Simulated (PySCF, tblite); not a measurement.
# C₄H₈O: protonation, NMR shifts, electronic excitations, part 3 of 3

tblite 0.8.0 and PySCF 2.14.0. Atoms count from 0.

## 17. NMR shifts (C4H9O+): GIAO PBE0/pcSseg-1

What the job is given:

```
{"job": {"kind": "nmr", "xc": "PBE0", "basis": "pcSseg-1", "pop": false}, "charge": 1, "multiplicity": 1}
C     -1.383427     0.490986     0.826382
C     -0.736170    -0.614883     0.015927
C      0.824795    -0.655766     0.150476
C      1.375806     0.527204    -0.471334
O      1.900250     1.504830     0.125178
H     -2.477791     0.410022     0.758250
H     -1.121982     0.422958     1.894151
H     -1.118389     1.498535     0.465687
H     -1.007397    -0.546414    -1.049677
H     -1.072259    -1.606102     0.355493
H      1.126236    -0.748892     1.206381
H      1.190350    -1.528895    -0.419919
H      1.316990     0.676762    -1.561329
H      1.963709     1.396555     1.096652
```

With the program's defaults for keys left out, this is: GIAO PBE0/pcSseg-1 NMR shielding, non-relativistic, gas phase.

Output:

```text
coarse grid: 11016 points
cycle   1  E = -232.3575755602  dE =  7.808e-01  |g| = 5.543e-01  |ddm| = 3.023e+00
cycle   2  E = -232.2853014492  dE =  7.227e-02  |g| = 8.479e-01  |ddm| = 8.873e-01
cycle   3  E = -232.4234732062  dE = -1.382e-01  |g| = 1.100e-01  |ddm| = 4.802e-01
cycle   4  E = -232.4255399409  dE = -2.067e-03  |g| = 4.642e-02  |ddm| = 9.840e-02
cycle   5  E = -232.4260046559  dE = -4.647e-04  |g| = 8.201e-03  |ddm| = 3.564e-02
cycle   6  E = -232.4260188015  dE = -1.415e-05  |g| = 2.715e-03  |ddm| = 7.748e-03
cycle   7  E = -232.4260204633  dE = -1.662e-06  |g| = 5.101e-04  |ddm| = 2.022e-03
final grid: 104392 points
cycle   8  E = -232.4654521164  dE = -2.056e-05  |g| = 9.912e-03  |ddm| = 2.066e-02
cycle   9  E = -232.4654218372  dE =  3.028e-05  |g| = 1.592e-02  |ddm| = 1.513e-02
cycle  10  E = -232.4654729538  dE = -5.112e-05  |g| = 1.708e-03  |ddm| = 9.249e-03
cycle  11  E = -232.4654735280  dE = -5.743e-07  |g| = 1.531e-04  |ddm| = 1.034e-03
cycle  12  E = -232.4654735324  dE = -4.416e-09  |g| = 7.908e-05  |ddm| = 1.772e-04
cycle  13  E = -232.4654735338  dE = -1.407e-09  |g| = 1.886e-05  |ddm| = 6.714e-05
cycle  14  E = -232.4654735339  dE = -8.686e-11  |g| = 3.623e-06  |ddm| = 1.824e-05
converged SCF energy = -232.4654735339

GIAO shielding tensors (ppm)
atom      isotropic    diamagn.    paramagn.     s11        s22        s33       span
  0 C      167.497     249.420     -81.923    157.335    160.634    184.522     27.187
  1 C      155.297     250.166     -94.869    134.580    159.041    172.269     37.689
  2 C      130.532     254.949    -124.417     89.475    150.080    152.041     62.566
  3 C      -64.267     255.963    -320.231   -236.759    -65.472    109.429    346.189
  4 O      -34.066     385.516    -419.582   -329.299    -29.272    256.372    585.671
  5 H       29.154      27.632       1.522     24.499     26.069     36.894     12.395
  6 H       30.017      29.866       0.151     26.395     27.760     35.897      9.502
  7 H       30.604      30.815      -0.212     26.639     29.284     35.887      9.249
  8 H       28.610      31.145      -2.535     24.059     27.644     34.128     10.069
  9 H       28.327      29.732      -1.405     23.514     26.925     34.542     11.028
 10 H       28.458      31.449      -2.991     25.364     27.420     32.590      7.227
 11 H       27.213      29.086      -1.873     23.911     24.759     32.969      9.057
 12 H       21.811      27.881      -6.070     17.718     21.280     26.435      8.716
 13 H       19.785      29.766      -9.981     17.858     18.641     22.856      4.998
```

It took 14 s on 1 thread of Intel Xeon Platinum 8259CL at 2.50GHz, shared host; peak memory 0.66 GiB.

The references, computed at this level on geometries of the same kind, shield at (ppm): ¹H TMS 31.27, ¹³C TMS 184.4, ¹⁷O H2O 334.6. Their shielding less the atom's gives the shift. The references are single molecules in the gas phase, so shifts against H2O, NH3, PH3, H3PO4 or CFCl3 are not on the usual liquid scales and can be off by tens of ppm. Atoms listed in one row are averaged.

```csv
atoms,environment,σ (ppm),δ (ppm)
C3,aldehyde carbonyl carbon,-64.3,248.7
C2,sp3 CH2 α to a carbonyl,130.5,53.9
C1,sp3 CH2,155.3,29.1
C0,methyl carbon,167.5,16.9
H13,hydrogen on an oxygen bonded to C,19.78,11.48
H12,hydrogen on an aldehyde carbonyl carbon,21.81,9.46
"H10, H11",hydrogen on an sp3 CH2 α to a carbonyl,27.84,3.43
"H8, H9",hydrogen on an sp3 CH2,28.47,2.80
"H5, H6, H7",hydrogen on a methyl carbon,29.92,1.34
O4,"oxygen bonded to C, H",-34.1,368.6
```

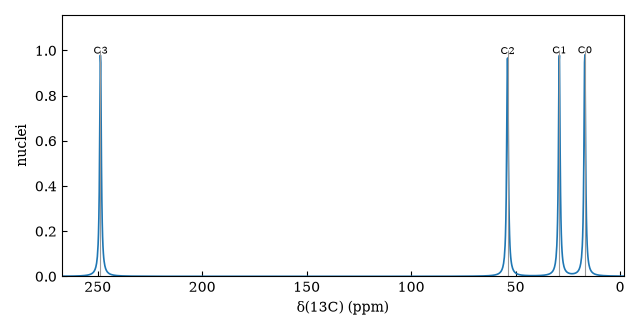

¹³C lines at the computed shifts, without couplings. Lines are broadened to a width of 0.93 ppm (Lorentzian).

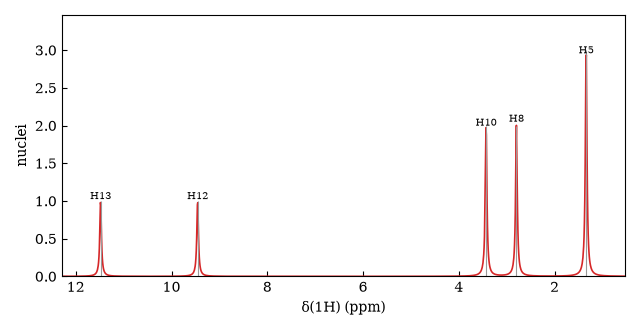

¹H lines at the computed shifts, without couplings. Lines are broadened to a width of 0.04 ppm (Lorentzian).

## 18. Electronic excitations (C4H9O+): TDDFT PBE0/def2-SVPD

Settings changed since step 17:

```diff
@@ -1,2 +1,2 @@
-{"job": {"kind": "nmr", "xc": "PBE0", "basis": "pcSseg-1", "pop": false}, "charge": 1, "multiplicity": 1}
+{"job": {"kind": "uv", "xc": "PBE0", "basis": "def2-SVPD", "nstates": 6, "ntriplets": 0}, "charge": 1, "multiplicity": 1}
 C     -1.383427     0.490986     0.826382
```

Method: TDDFT PBE0/def2-SVPD, vertical, gas phase, core orbitals frozen in the response.

Output:

```text
coarse grid: 11016 points
cycle   1  E = -232.2351016177  dE =  7.362e-01  |g| = 5.350e-01  |ddm| = 4.512e+00
cycle   2  E = -232.1662352088  dE =  6.887e-02  |g| = 8.160e-01  |ddm| = 1.654e+00
cycle   3  E = -232.2999075014  dE = -1.337e-01  |g| = 1.048e-01  |ddm| = 8.691e-01
cycle   4  E = -232.3018645338  dE = -1.957e-03  |g| = 4.349e-02  |ddm| = 1.512e-01
cycle   5  E = -232.3022872982  dE = -4.228e-04  |g| = 8.609e-03  |ddm| = 6.140e-02
cycle   6  E = -232.3023040692  dE = -1.677e-05  |g| = 2.552e-03  |ddm| = 1.473e-02
cycle   7  E = -232.3023055854  dE = -1.516e-06  |g| = 5.004e-04  |ddm| = 3.747e-03
final grid: 104392 points
cycle   8  E = -232.3410603374  dE = -2.438e-05  |g| = 9.197e-03  |ddm| = 8.137e-02
cycle   9  E = -232.3410339202  dE =  2.642e-05  |g| = 1.463e-02  |ddm| = 2.290e-02
cycle  10  E = -232.3410791063  dE = -4.519e-05  |g| = 1.603e-03  |ddm| = 1.372e-02
cycle  11  E = -232.3410796361  dE = -5.297e-07  |g| = 1.595e-04  |ddm| = 1.570e-03
cycle  12  E = -232.3410796415  dE = -5.416e-09  |g| = 7.322e-05  |ddm| = 4.038e-04
cycle  13  E = -232.3410796427  dE = -1.228e-09  |g| = 2.101e-05  |ddm| = 1.243e-04
cycle  14  E = -232.3410796428  dE = -1.119e-10  |g| = 3.513e-06  |ddm| = 4.135e-05
converged SCF energy = -232.3410796428

Static polarisability (au): isotropic 50.117, principal 43.744 48.239 58.369

Singlet excitations
state   eV       nm        f      main configurations
  1   4.8188    257.3   0.00348   H->L 0.98
  2   5.1363    241.4   0.02810   H-1->L 0.84, H-2->L 0.15
  3   5.5267    224.3   0.03526   H-2->L 0.84, H-1->L 0.15
  4   6.3038    196.7   0.00051   H-3->L 0.78, H-5->L 0.10, H-4->L 0.09
  5   6.8731    180.4   0.01061   H-4->L 0.75, H-3->L 0.15
  6   7.8108    158.7   0.07640   H-5->L 0.54, H-6->L 0.31
```

Run time: 20 s. Hardware: 1 thread of Intel Xeon Platinum 8259CL at 2.50GHz, shared host; peak memory 0.75 GiB.

Frontier orbitals and where they lie:

```csv
orbital,eV,atoms
HOMO−3,-16.42,"C2 18 %, C0 17 %, C1 13 %"
HOMO−2,-15.08,"C0 31 %, C1 29 %, C2 11 %"
HOMO−1,-14.58,"C0 33 %, H5 17 %, C1 15 %"
HOMO,-14.39,"C0 28 %, C1 23 %, H7 13 %"
LUMO,-8.30,"C3 50 %, O4 25 %, C2 8 %"
LUMO+1,-4.61,"O4 34 %, H13 33 %, H10 9 %"
LUMO+2,-3.51,"H12 24 %, C3 22 %, O4 12 %"
```

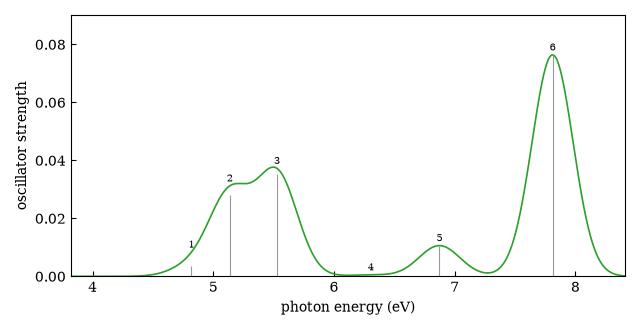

Absorption spectrum from the 6 singlet states computed; above the last one it falls off for lack of states. Lines are broadened to a width of 0.40 eV (Gaussian).

Ground-state properties from the same run:

```csv
property,computed
polarisability (Å³),7.43
HOMO–LUMO gap (eV),6.09
−ε(HOMO) (eV),14.39
```

## 19. Spectra of the species

What the job is given:

```
{"job": {"kind": "pa", "geom": {"xc": "PBE0", "basis": "def2-SVP", "d3": "d3bj", "grid": 1}, "hess": 1, "level": {"xc": "wB97X", "basis": "def2-TZVP", "d3": "d3bj", "solvents": ["acetone"]}, "spectra": true}, "charge": 0, "multiplicity": 1}
C     -1.315284     0.466982     0.922048
C     -0.644914    -0.617171     0.091024
C      0.877675    -0.612290     0.209686
C      1.506065     0.618114    -0.384758
O      2.358728     1.283550     0.137136
H     -2.409961     0.432216     0.817649
H     -1.076579     0.353049     1.991145
H     -0.985592     1.474317     0.620726
H     -0.924196    -0.501781    -0.971222
H     -1.021993    -1.607601     0.390990
H      1.215484    -0.700684     1.254040
H      1.293799    -1.472287    -0.347043
H      1.116133     0.885163    -1.406017
```

Output:

```text
nmr CCCC=O +0: GIAO PBE0/pcSseg-1 NMR shielding, non-relativistic, gas phase
uv CCCC=O +0: TDDFT PBE0/def2-SVPD, vertical, gas phase, core orbitals frozen in the response
nmr CCCC=[OH+] +1: GIAO PBE0/pcSseg-1 NMR shielding, non-relativistic, gas phase
uv CCCC=[OH+] +1: TDDFT PBE0/def2-SVPD, vertical, gas phase, core orbitals frozen in the response
```

Wall time 62 s (1 thread of Intel Xeon Platinum 8259CL at 2.50GHz, shared host); peak memory 0.75 GiB.

This step only lists the spectra that were run on the species above.

## 20. Single point (C4H8O): LDA/def2-TZVP

Geometry: PBE0-D3(BJ)/def2-SVP.

Settings changed since step 19:

```diff
@@ -1,2 +1,2 @@
-{"job": {"kind": "pa", "geom": {"xc": "PBE0", "basis": "def2-SVP", "d3": "d3bj", "grid": 1}, "hess": 1, "level": {"xc": "wB97X", "basis": "def2-TZVP", "d3": "d3bj", "solvents": ["acetone"]}, "spectra": true}, "charge": 0, "multiplicity": 1}
+{"job": {"kind": "sp", "xc": "LDA", "basis": "def2-TZVP", "grid": 1}, "charge": 0, "multiplicity": 1}
 C     -1.315284     0.466982     0.922048
```

Output:

```text
final grid: 45680 points
cycle   1  E = -230.3444339614  dE =  3.610e-01  |g| = 9.220e-01  |ddm| = 2.577e+00
cycle   2  E = -229.2501481968  dE =  1.094e+00  |g| = 2.399e+00  |ddm| = 1.050e+01
cycle   3  E = -230.4803797425  dE = -1.230e+00  |g| = 4.279e-01  |ddm| = 9.963e+00
cycle   4  E = -230.5183315628  dE = -3.795e-02  |g| = 1.621e-01  |ddm| = 4.369e-01
cycle   5  E = -230.5239839131  dE = -5.652e-03  |g| = 3.112e-02  |ddm| = 1.249e-01
cycle   6  E = -230.5242206842  dE = -2.368e-04  |g| = 9.040e-03  |ddm| = 3.409e-02
cycle   7  E = -230.5242385310  dE = -1.785e-05  |g| = 2.829e-03  |ddm| = 1.288e-02
cycle   8  E = -230.5242402859  dE = -1.755e-06  |g| = 5.776e-04  |ddm| = 2.332e-03
cycle   9  E = -230.5242403674  dE = -8.156e-08  |g| = 1.166e-04  |ddm| = 7.356e-04
cycle  10  E = -230.5242403695  dE = -2.082e-09  |g| = 5.965e-05  |ddm| = 2.391e-04
converged SCF energy = -230.5242403695
```

Run time: 14 s. Hardware: 1 thread of Intel Xeon Platinum 8259CL at 2.50GHz, shared host; peak memory 0.5 GiB.

## 21. Single point (C₄H₉O+): LDA/def2-TZVP

Geometry: PBE0-D3(BJ)/def2-SVP.

What the job is given:

```
{"job": {"kind": "sp", "xc": "LDA", "basis": "def2-TZVP", "grid": 1}, "charge": 1, "multiplicity": 1}
C     -1.383427     0.490986     0.826382
C     -0.736170    -0.614883     0.015927
C      0.824795    -0.655766     0.150476
C      1.375806     0.527204    -0.471334
O      1.900250     1.504830     0.125178
H     -2.477791     0.410022     0.758250
H     -1.121982     0.422958     1.894151
H     -1.118389     1.498535     0.465687
H     -1.007397    -0.546414    -1.049677
H     -1.072259    -1.606102     0.355493
H      1.126236    -0.748892     1.206381
H      1.190350    -1.528895    -0.419919
H      1.316990     0.676762    -1.561329
H      1.963709     1.396555     1.096652
```

Output:

```text
final grid: 48152 points
cycle   1  E = -230.7194883213  dE =  6.373e-01  |g| = 7.170e-01  |ddm| = 2.583e+00
cycle   2  E = -230.3602325392  dE =  3.593e-01  |g| = 1.458e+00  |ddm| = 1.486e+00
cycle   3  E = -230.8220562636  dE = -4.618e-01  |g| = 1.920e-01  |ddm| = 9.848e-01
cycle   4  E = -230.8293466327  dE = -7.290e-03  |g| = 8.882e-02  |ddm| = 1.747e-01
cycle   5  E = -230.8307950300  dE = -1.448e-03  |g| = 4.120e-02  |ddm| = 6.820e-02
cycle   6  E = -230.8311461008  dE = -3.511e-04  |g| = 1.155e-02  |ddm| = 3.159e-02
cycle   7  E = -230.8311752325  dE = -2.913e-05  |g| = 2.218e-03  |ddm| = 9.159e-03
cycle   8  E = -230.8311764482  dE = -1.216e-06  |g| = 6.287e-04  |ddm| = 2.074e-03
cycle   9  E = -230.8311765343  dE = -8.606e-08  |g| = 2.126e-04  |ddm| = 6.090e-04
cycle  10  E = -230.8311765455  dE = -1.124e-08  |g| = 2.065e-05  |ddm| = 1.988e-04
cycle  11  E = -230.8311765455  dE = -3.195e-11  |g| = 1.818e-05  |ddm| = 3.322e-05
converged SCF energy = -230.8311765455
```

Wall time 17 s (1 thread of Intel Xeon Platinum 8259CL at 2.50GHz, shared host); peak memory 0.5 GiB.

## 22. Single point (C4H8O): LDA/def2-TZVP in 1,4-dioxane

Geometry: PBE0-D3(BJ)/def2-SVP.

What the job is given:

```
{"job": {"kind": "sp", "xc": "LDA", "basis": "def2-TZVP", "grid": 1, "solvent": "1,4-dioxane"}, "charge": 0, "multiplicity": 1}
C     -1.315284     0.466982     0.922048
C     -0.644914    -0.617171     0.091024
C      0.877675    -0.612290     0.209686
C      1.506065     0.618114    -0.384758
O      2.358728     1.283550     0.137136
H     -2.409961     0.432216     0.817649
H     -1.076579     0.353049     1.991145
H     -0.985592     1.474317     0.620726
H     -0.924196    -0.501781    -0.971222
H     -1.021993    -1.607601     0.390990
H      1.215484    -0.700684     1.254040
H      1.293799    -1.472287    -0.347043
H      1.116133     0.885163    -1.406017
```

Output:

```text
final grid: 45680 points
cycle   1  E = -230.5270636354  dE =  2.053e-04  |g| = 4.734e-02  |ddm| = 1.556e-01
cycle   2  E = -230.5233216127  dE =  3.742e-03  |g| = 1.500e-01  |ddm| = 2.181e-01
cycle   3  E = -230.5275354797  dE = -4.214e-03  |g| = 6.402e-03  |ddm| = 1.473e-01
cycle   4  E = -230.5275457913  dE = -1.031e-05  |g| = 2.357e-03  |ddm| = 1.225e-02
cycle   5  E = -230.5275470535  dE = -1.262e-06  |g| = 2.915e-04  |ddm| = 1.526e-03
cycle   6  E = -230.5275470712  dE = -1.776e-08  |g| = 8.426e-05  |ddm| = 3.415e-04
cycle   7  E = -230.5275470727  dE = -1.497e-09  |g| = 2.518e-05  |ddm| = 1.030e-04
converged SCF energy = -230.5275470727
```

Run time: 4.7 s. Hardware: 1 thread of Intel Xeon Platinum 8259CL at 2.50GHz, shared host; peak memory 0.59 GiB.

## 23. Single point (C4H9O+): LDA/def2-TZVP in 1,4-dioxane

Geometry: PBE0-D3(BJ)/def2-SVP.

What the job is given:

```
{"job": {"kind": "sp", "xc": "LDA", "basis": "def2-TZVP", "grid": 1, "solvent": "1,4-dioxane"}, "charge": 1, "multiplicity": 1}
C     -1.383427     0.490986     0.826382
C     -0.736170    -0.614883     0.015927
C      0.824795    -0.655766     0.150476
C      1.375806     0.527204    -0.471334
O      1.900250     1.504830     0.125178
H     -2.477791     0.410022     0.758250
H     -1.121982     0.422958     1.894151
H     -1.118389     1.498535     0.465687
H     -1.007397    -0.546414    -1.049677
H     -1.072259    -1.606102     0.355493
H      1.126236    -0.748892     1.206381
H      1.190350    -1.528895    -0.419919
H      1.316990     0.676762    -1.561329
H      1.963709     1.396555     1.096652
```

Output:

```text
final grid: 48152 points
cycle   1  E = -230.8858487147  dE = -2.909e-04  |g| = 2.074e-02  |ddm| = 1.932e-01
cycle   2  E = -230.8857227997  dE =  1.259e-04  |g| = 3.251e-02  |ddm| = 4.755e-02
cycle   3  E = -230.8859673527  dE = -2.446e-04  |g| = 9.217e-03  |ddm| = 2.336e-02
cycle   4  E = -230.8859832533  dE = -1.590e-05  |g| = 2.709e-03  |ddm| = 6.464e-03
cycle   5  E = -230.8859845914  dE = -1.338e-06  |g| = 5.646e-04  |ddm| = 1.851e-03
cycle   6  E = -230.8859846618  dE = -7.038e-08  |g| = 2.203e-04  |ddm| = 4.998e-04
cycle   7  E = -230.8859846741  dE = -1.227e-08  |g| = 2.074e-05  |ddm| = 1.547e-04
cycle   8  E = -230.8859846742  dE = -1.066e-10  |g| = 7.010e-06  |ddm| = 2.346e-05
converged SCF energy = -230.8859846742
```

It took 5.7 s on 1 thread of Intel Xeon Platinum 8259CL at 2.50GHz, shared host; peak memory 0.7 GiB.

## 24. Protonation: LDA/def2-TZVP

This step combines the energies above: geometries from PBE0-D3(BJ)/def2-SVP, zero-point and thermal terms from PBE0-D3(BJ)/def2-SVP.

What the job is given:

```
{"job": {"kind": "pa", "geom": {"xc": "PBE0", "basis": "def2-SVP", "d3": "d3bj", "grid": 1}, "hess": 1, "level": {"xc": "LDA", "basis": "def2-TZVP", "grid": 1, "solvents": ["1,4-dioxane"]}}, "charge": 0, "multiplicity": 1}
C     -1.315284     0.466982     0.922048
C     -0.644914    -0.617171     0.091024
C      0.877675    -0.612290     0.209686
C      1.506065     0.618114    -0.384758
O      2.358728     1.283550     0.137136
H     -2.409961     0.432216     0.817649
H     -1.076579     0.353049     1.991145
H     -0.985592     1.474317     0.620726
H     -0.924196    -0.501781    -0.971222
H     -1.021993    -1.607601     0.390990
H      1.215484    -0.700684     1.254040
H      1.293799    -1.472287    -0.347043
H      1.116133     0.885163    -1.406017
```

Output (the driver's rows laid out field by field):

```text
protonation site by site, LDA/def2-TZVP // PBE0-D3(BJ)/def2-SVP

row 1
  formula                 C4H9O
  charge                  1
  multiplicity            1
  smiles                  CCCC=[OH+]
  kept                    yes
  pieces                  1
  point_group             C1
  atom                    4
  element                 O
  electronic              805.86
  enthalpy                776.62
  free_energy             745.29
  solution                1,4-dioxane 880.51
  share_gas               1.0
  share_solution          1,4-dioxane 1.0
```

It took 41 s on 1 thread of Intel Xeon Platinum 8259CL at 2.50GHz, shared host; peak memory 0.7 GiB.

Energy given off on adding a proton (kJ/mol, gas phase, 298 K for the thermal columns):

```csv
site,product,electronic,enthalpy,free energy
O4,CCCC=[OH+],805.9,776.6,745.3
```

Free energies in a continuum (kJ/mol, same sign; the bare proton is left unsolvated, so these are no solution acidities or basicities): 1,4-dioxane: O4 880.5.

## 25. Summary of results

The summary covers parts 1 to 3.

```
                                                              quantity                        value
                             strongest single infrared mode (GFN2-xTB)        1796 cm⁻¹, 303 km/mol
                                          zero-point energy (GFN2-xTB)                69.7 kcal/mol
                                                           point group                           C1
                                  rotational constants (main isotopes)        10.38, 2.92, 2.54 GHz
                    proton affinity (−ΔH), O4 (wB97X-D3(BJ)/def2-TZVP)                 801.8 kJ/mol
                                ¹³C shifts against TMS (PBE0/pcSseg-1)  206.9, 48.2, 19.1, 15.4 ppm
¹H shifts against TMS (PBE0/pcSseg-1, means over atoms taken as alike)   9.67, 2.07, 1.68, 0.89 ppm
                                ¹⁷O shifts against H2O (PBE0/pcSseg-1)                    721.8 ppm
                                       lowest singlet (PBE0/def2-SVPD)  4.26 eV (291 nm), f = 0.000
                              brightest single state of those computed  state 3, 7.62 eV, f = 0.038
                             proton affinity (−ΔH), O4 (LDA/def2-TZVP)                 776.6 kJ/mol
```

In words: No mode is imaginary among the 33: a minimum at this level. The strongest single mode, at 1796 cm⁻¹, moves mainly C3 and O4. GFN2-xTB is a fitted tight-binding method: band positions and strengths are rough. Its intensities can rank the bands wrongly. Relaxing lowered the energy by 0.034 eV in 3 steps; the close pair that moved most is C3–H12, from 1.110 to 1.125 Å (PBE0/def2-SVP). The proton affinity (−ΔH) at O4 is 801.8 kJ/mol at wB97X-D3(BJ)/def2-TZVP; zero-point and thermal terms move it by -29.3 kJ/mol from the electronic value. C3 (aldehyde carbonyl carbon) lies farthest downfield among carbon, at 206.9 ppm; the double bond to the heteroatom, with no lone-pair donor beside it, deshields it most. The most deshielded hydrogen is H12 (hydrogen on an aldehyde carbonyl carbon), at 9.67 ppm: the formyl region, downfield of aromatic protons. At PBE0/pcSseg-1: Shielding is most anisotropic at O4 (span 1356 ppm, paramagnetic term -784 ppm). The first singlet state (HOMO→LUMO 0.98) lies at 4.26 eV and is dark; of the 6 states computed, the strongest absorption comes from state 3 at 7.62 eV (the last state computed is bright too, and its partners may lie past the list). States above −ε(HOMO) lie where TDDFT describes them poorly and they hang on the basis; the brightest is among them.
